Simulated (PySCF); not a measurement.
C2H8B2F2Si: NMR shielding calculation

The run: NMR shielding calculation of C2H8B2F2Si. Method and program: GIAO PW91/pcSseg-1 NMR shielding, non-relativistic, gas phase (PySCF 2.14.0).

Some settings of this run were made unusual or wrong on purpose. The geometry comes from this level: GFN2-xTB. Figures and captions count atoms from 1; the log counts them from 0 in places.

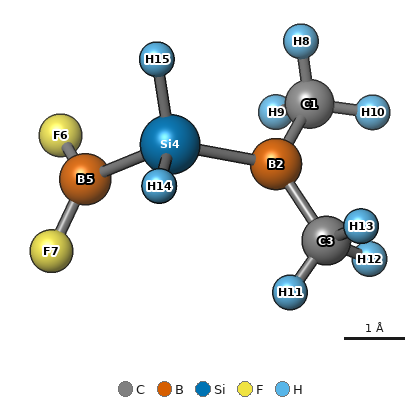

Fig. 1: The structure (ball-and-stick view, seen at a tilt; atoms are numbered from 1 in the order of the input).

Input file:
```
{"job": {"kind": "nmr", "xc": "PW91", "basis": "pcSseg-1", "pop": false, "grid": 0, "scf": {"max_cycle": 91}}, "charge": 0, "multiplicity": 1}
C     -1.002518     1.460680     0.605417
B     -0.647232     0.037219     0.032483
C     -1.479258    -1.214096     0.499702
Si     0.864019    -0.169553    -1.226066
B      2.558031    -0.173651    -0.193458
F      3.151804     0.927142     0.245058
F      3.171452    -1.262396     0.244678
H     -0.981157     2.242430    -0.152022
H     -0.238677     1.741096     1.333961
H     -1.960163     1.515501     1.119851
H     -0.903681    -2.137204     0.541978
H     -1.990661    -1.084166     1.452440
H     -2.258061    -1.386339    -0.246695
H      0.786416    -1.396418    -2.043948
H      0.925273     0.907746    -2.235292
```

The first line tells a small driver script what to run in PySCF; the rest is the geometry in Å.

Machine: 1 CPU thread, shared host.

Command:
```bash
OMP_NUM_THREADS=1 python <driver script> task.json out
```

Log:
```
final grid: 13104 points
cycle   1  E = -619.6240602848  dE =  3.945e-01  |g| = 8.634e-01  |ddm| = 3.410e+00
cycle   2  E = -619.3039766799  dE =  3.201e-01  |g| = 1.558e+00  |ddm| = 1.822e+00
cycle   3  E = -619.7719546730  dE = -4.680e-01  |g| = 1.518e-01  |ddm| = 1.266e+00
cycle   4  E = -619.7767792179  dE = -4.825e-03  |g| = 4.776e-02  |ddm| = 1.541e-01
cycle   5  E = -619.7772366048  dE = -4.574e-04  |g| = 1.104e-02  |ddm| = 4.984e-02
cycle   6  E = -619.7772791685  dE = -4.256e-05  |g| = 3.742e-03  |ddm| = 2.411e-02
cycle   7  E = -619.7772824850  dE = -3.316e-06  |g| = 1.180e-03  |ddm| = 5.784e-03
cycle   8  E = -619.7772829604  dE = -4.755e-07  |g| = 2.185e-04  |ddm| = 1.689e-03
cycle   9  E = -619.7772829696  dE = -9.190e-09  |g| = 6.411e-05  |ddm| = 2.663e-04
cycle  10  E = -619.7772829704  dE = -7.203e-10  |g| = 3.647e-05  |ddm| = 8.203e-05
cycle  11  E = -619.7772829705  dE = -1.517e-10  |g| = 1.560e-05  |ddm| = 3.326e-05
converged SCF energy = -619.7772829705

GIAO shielding tensors (ppm)
atom      isotropic    diamagn.    paramagn.     s11        s22        s33       span
  0 C      155.259     252.383     -97.124    125.169    165.577    175.031     49.862
  1 B      -16.445     194.504    -210.949    -92.513    -78.779    121.958    214.470
  2 C      153.933     251.649     -97.716    126.235    160.887    174.678     48.443
  3 Si     458.791     883.969    -425.178    420.702    472.049    483.623     62.921
  4 B       62.893     196.426    -133.532     32.880     75.904     79.896     47.016
  5 F      160.999     469.213    -308.214    -66.549    231.855    317.691    384.240
  6 F      156.692     468.141    -311.449    -72.605    228.839    313.843    386.448
  7 H       29.713      31.021      -1.308     25.857     29.693     33.589      7.732
  8 H       30.386      31.376      -0.990     26.705     29.916     34.536      7.830
  9 H       29.916      30.960      -1.044     26.786     29.097     33.864      7.078
 10 H       29.546      31.403      -1.857     26.078     29.634     32.928      6.850
 11 H       29.919      31.033      -1.114     26.868     29.006     33.884      7.016
 12 H       30.453      29.675       0.777     26.719     29.383     35.255      8.536
 13 H       28.309      29.710      -1.401     25.549     26.280     33.097      7.548
 14 H       28.158      29.484      -1.326     25.146     26.453     32.876      7.730
```

Outcome:

| quantity | value |
| --- | --- |
| outcome | converged |
| total energy | −619.777283 hartree |
| HOMO | −6.88 eV |
| LUMO | −2.83 eV |
| dipole moment | 2.02 D |
| isotropic shielding, C | 153.9 to 155.3 ppm |
| isotropic shielding, B | −16.4 to 62.9 ppm |
| isotropic shielding, Si | 458.8 ppm |
| isotropic shielding, F | 156.7 to 161.0 ppm |
| isotropic shielding, H | 28.2 to 30.5 ppm |
| wall time | 21 s |
| peak memory | 0.64 GiB |

Some settings of this run were drawn to be unusual or wrong; see grid = 0. It converged; results that depend on the unusual settings are not reference values.

Hardware: one thread of Arm Neoverse V1. The machine was shared with other jobs.
